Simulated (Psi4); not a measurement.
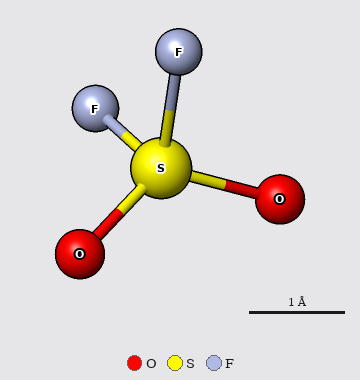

The structure (ball-and-stick view, seen at a tilt). Bond lengths as drawn: F–S 1.31 to 1.54 Å and O–S 1.40 Å.

**Single-point calculation, with input and output: SO2F2**

- system: SO2F2, SMILES O=S(=O)(F)F
- method: CAM-B3LYP/def2-SVP, RKS (Psi4 1.11)

The input (run.py):
```python
import psi4

psi4.set_memory(1600000000)
psi4.set_num_threads(1)
psi4.core.set_output_file('psi4.out', False)

molecule = psi4.geometry("""
O
S 1 1.404085
O 2 1.404045 1 124.86098
F 2 1.539041 3 108.11909 1 -128.79758
F 2 1.3082 3 108.11493 4 -102.40338
symmetry c1
""")

e = psi4.energy("cam-b3lyp/def2-SVP", molecule=molecule)
print('E =', round(e, 9))
for k, v in sorted(psi4.core.scalar_variables().items()):
    print(f'{k:45s} {v:18.10f}')
```

Hardware: 1 thread of AMD EPYC (Zen 3), 128 GiB of memory available, shared host.

Launched with:
```bash
python run.py
```

Output:
```
=> Loading Basis Set <=

    Name: DEF2-SVP
    Role: ORBITAL
    Keyword: BASIS

         ---------------------------------------------------------
                                   SCF
                              RKS Reference
                        1 Threads,   1525 MiB Core
         ---------------------------------------------------------

  ==> Geometry <==

    Molecular point group: c1
    Full point group: C1

    Geometry (in Angstrom), charge = 0, multiplicity = 1:

       Center              X                  Y                   Z               Mass
    ------------   -----------------  -----------------  -----------------  -----------------
         O           -0.031860328715    -0.135226408494    -1.474662317702    15.994914619570
         S           -0.031860328715    -0.135226408494    -0.070577317702    31.972071174400
         O           -0.031860328715    -1.287303363979     0.731956825289    15.994914619570
         F            1.108134175640     0.781369801500     0.407869249375    18.998403162730
         F           -1.000870046390     0.643840011114     0.336194019648    18.998403162730

  Running in c1 symmetry.

  Rotational constants: A =      0.19196  B =      0.19038  C =      0.16885 [cm^-1]
  Rotational constants: A =   5754.71707  B =   5707.45309  C =   5061.94420 [MHz]
  Nuclear repulsion =  304.773151764808745

  Charge       = 0
  Multiplicity = 1
  Electrons    = 50
  Nalpha       = 25
  Nbeta        = 25

  ==> Algorithm <==

  SCF Algorithm Type is DF.
  DIIS enabled.
  MOM disabled.
  Fractional occupation disabled.
  Guess Type is SAD.
  Energy threshold   = 1.00e-06
  Density threshold  = 1.00e-06
  Integral threshold = 1.00e-12

  ==> Primary Basis <==

  Basis Set: DEF2-SVP
    Blend: DEF2-SVP
    Number of shells: 32
    Number of basis functions: 74
    Number of Cartesian functions: 79
    Spherical Harmonics?: true
    Max angular momentum: 2

  ==> DFT Potential <==

   => LibXC <=

    Version 7.1.2

   => Composite Functional: CAM-B3LYP <=

    CAM-B3LYP Hyb-GGA Exchange-Correlation Functional

    Deriv               =              1
    GGA                 =           TRUE
    Meta                =          FALSE

    Exchange Hybrid     =           TRUE
    MP2 Hybrid          =          FALSE

   => Exchange Functionals <=

    0.3500         Becke 88 [omega = 0.3300]
    0.4600   Short-range recipe for B88 functional - erf [omega = 0.3300]

   => Exact (HF) Exchange <=

    0.4600            HF,LR [omega = 0.3300]
    0.1900               HF

   => Correlation Functionals <=

    0.1900   Vosko, Wilk & Nusair (VWN5)
    0.8100   Lee, Yang & Parr

   => LibXC Density Thresholds  <==

    XC_HYB_GGA_XC_CAM_B3LYP:  1.00E-14

   => Molecular Quadrature <=

    Radial Scheme          =       TREUTLER
    Pruning Scheme         =           NONE
    Nuclear Scheme         =       TREUTLER

    Blocking Scheme        =         OCTREE
    BS radius alpha        =              1
    Pruning alpha          =              1
    Radial Points          =             75
    Spherical Points       =            302
    Total Points           =         106764
    Total Blocks           =            861
    Max Points             =            256
    Max Functions          =             72
    Weights Tolerance      =       1.00E-15

   => Loading Basis Set <=

    Name: (DEF2-SVP AUX)
    Role: JKFIT
    Keyword: DF_BASIS_SCF

  ==> Integral Setup <==

  DFHelper Memory: AOs need 0.056 GiB; user supplied 0.923 GiB.
  SCF_SUBTYPE=INCORE selected. In-core MEM_DF algorithm will be used.
  Using in-core AOs.

  ==> MemDFJK: Density-Fitted J/K Matrices <==

    J tasked:                   Yes
    K tasked:                   Yes
    wK tasked:                  Yes
    Omega:                3.300E-01
    Memory [MiB]:               944
    Algorithm:                 Core
    Schwarz Cutoff:           1E-12
    Mask sparsity (%):       0.3652
    Fitting Condition:        1E-10

   => Auxiliary Basis Set <=

  Basis Set: (DEF2-SVP AUX)
    Blend: DEF2-UNIVERSAL-JKFIT
    Number of shells: 138
    Number of basis functions: 436
    Number of Cartesian functions: 527
    Spherical Harmonics?: true
    Max angular momentum: 4

  Cached 100.0% of DFT collocation blocks in 0.195 [GiB].

  Minimum eigenvalue in the overlap matrix is 1.0656969041E-02.
  Reciprocal condition number of the overlap matrix is 2.6706340895E-03.
    Using symmetric orthogonalization.

  ==> Pre-Iterations <==

  SCF Guess: Superposition of Atomic Densities via on-the-fly atomic UHF (no occupation information).

   -------------------------
    Irrep   Nso     Nmo
   -------------------------
     A         74      74
   -------------------------
    Total      74      74
   -------------------------

  ==> Iterations <==

                           Total Energy        Delta E     RMS |[F,P]|

   @DF-RKS iter SAD:  -748.76021818601328   -7.48760e+02   0.00000e+00
   @DF-RKS iter   1:  -747.34134178243494    1.41888e+00   1.28933e-02 ADIIS/DIIS
   @DF-RKS iter   2:  -747.06327646512113    2.78065e-01   1.78502e-02 ADIIS/DIIS
   @DF-RKS iter   3:  -747.67184021404205   -6.08564e-01   1.40864e-03 ADIIS/DIIS
   @DF-RKS iter   4:  -747.67458325858195   -2.74304e-03   5.64109e-04 ADIIS/DIIS
   @DF-RKS iter   5:  -747.67510193153998   -5.18673e-04   8.32405e-05 DIIS
   @DF-RKS iter   6:  -747.67511356240857   -1.16309e-05   3.27051e-05 DIIS
   @DF-RKS iter   7:  -747.67511529975525   -1.73735e-06   7.82516e-06 DIIS
   @DF-RKS iter   8:  -747.67511541671706   -1.16962e-07   8.69333e-07 DIIS
  Energy and wave function converged.

  ==> Post-Iterations <==

   Electrons on quadrature grid:
      Ntotal   =   50.0000402546 ; deviation = 4.025e-05

    Orbital Energies [Eh]
    ---------------------

    Doubly Occupied:

       1A    -89.269040     2A    -24.914995     3A    -24.837443
       4A    -19.243202     5A    -19.243187     6A     -8.331917
       7A     -6.304342     8A     -6.300654     9A     -6.296859
      10A     -1.583853    11A     -1.371272    12A     -1.221788
      13A     -1.158393    14A     -0.848832    15A     -0.777895
      16A     -0.733535    17A     -0.697117    18A     -0.603905
      19A     -0.599693    20A     -0.577924    21A     -0.529119
      22A     -0.489716    23A     -0.478024    24A     -0.432041
      25A     -0.414811

    Virtual:

      26A      0.100855    27A      0.147089    28A      0.213856
      29A      0.266679    30A      0.348152    31A      0.616556
      32A      0.629450    33A      0.643233    34A      0.666367
      35A      0.690938    36A      0.870882    37A      0.883865
      38A      0.943479    39A      0.956166    40A      0.990270
      41A      1.047645    42A      1.066938    43A      1.100857
      44A      1.148111    45A      1.193286    46A      1.247126
      47A      1.269054    48A      1.317052    49A      1.387184
      50A      1.396351    51A      1.479099    52A      1.580845
      53A      1.615022    54A      1.880011    55A      2.642595
      56A      2.646438    57A      2.661097    58A      2.665493
      59A      2.676475    60A      2.765914    61A      2.777276
      62A      2.925772    63A      2.955612    64A      3.041169
      65A      3.055655    66A      3.072075    67A      3.107865
      68A      3.298576    69A      3.321333    70A      3.343984
      71A      3.410139    72A      3.491937    73A      3.629493
      74A      3.883148

    Final Occupation by Irrep:
              A
    DOCC [    25 ]
    NA   [    25 ]
    NB   [    25 ]

  @DF-RKS Final Energy:  -747.67511541671706

   => Energetics <=

    Nuclear Repulsion Energy =            304.7731517648087447
    One-Electron Energy =               -1637.1118666639788444
    Two-Electron Energy =                 632.9079674556019199
    DFT Exchange-Correlation Energy =     -48.2443679731488331
    Empirical Dispersion Energy =           0.0000000000000000
    VV10 Nonlocal Energy =                  0.0000000000000000
    Total Energy =                       -747.6751154167170625

Computation Completed

Properties will be evaluated at   0.000000,   0.000000,   0.000000 [a0]

Properties computed using the SCF density matrix

 Multipole Moments:

 ------------------------------------------------------------------------------------
     Multipole            Electronic (a.u.)      Nuclear  (a.u.)        Total (a.u.)
 ------------------------------------------------------------------------------------

 L = 1.  Multiply by 2.5417464519 to convert [e a0] to [Debye]
 Dipole X            :         -0.2719181           -0.1023350           -0.3742531
 Dipole Y            :          2.0251986           -1.3548815            0.6703171
 Dipole Z            :          1.0574907           -0.7073464            0.3501443
 Magnitude           :                                                    0.8437958

 ------------------------------------------------------------------------------------

	total time  =          5 seconds =       0.08 minutes
```

Standard output:
```
E = -747.675115417
CURRENT ENERGY                                   -747.6751154167
CURRENT REFERENCE ENERGY                         -747.6751154167
DD SOLVATION ENERGY                                 0.0000000000
DFT FUNCTIONAL TOTAL ENERGY                      -747.6751154167
DFT TOTAL ENERGY                                 -747.6751154167
DFT VV10 ENERGY                                     0.0000000000
DFT XC ENERGY                                     -48.2443679731
GRID ELECTRONS ALPHA                               25.0000201273
GRID ELECTRONS BETA                                25.0000201273
GRID ELECTRONS TOTAL                               50.0000402546
NUCLEAR REPULSION ENERGY                          304.7731517648
ONE-ELECTRON ENERGY                             -1637.1118666640
PCM POLARIZATION ENERGY                             0.0000000000
PE ENERGY                                           0.0000000000
SCF ITERATION ENERGY                             -747.6751154167
SCF ITERATIONS                                      8.0000000000
SCF TOTAL ENERGY                                 -747.6751154167
TWO-ELECTRON ENERGY                               632.9079674556
XC GRID RADIAL POINTS                              75.0000000000
XC GRID SPHERICAL POINTS                          302.0000000000
XC GRID TOTAL POINTS                           106764.0000000000
```

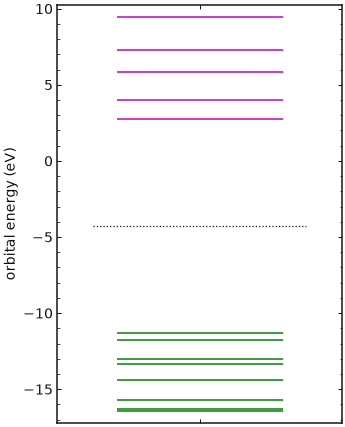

Orbital energies near the frontier; the dotted line parts filled from empty levels, and levels within 0.02 eV of each other stand side by side. Highest filled −11.29 eV, lowest empty 2.74 eV, 14.03 eV apart.

Key numbers:

- outcome: converged
- total energy: −747.675115 hartree
- basis functions: 74
- HOMO: −11.29 eV
- LUMO: 2.74 eV
- dipole moment: 2.14 D
- wall time: 6.6 s
- peak memory: 0.45 GiB
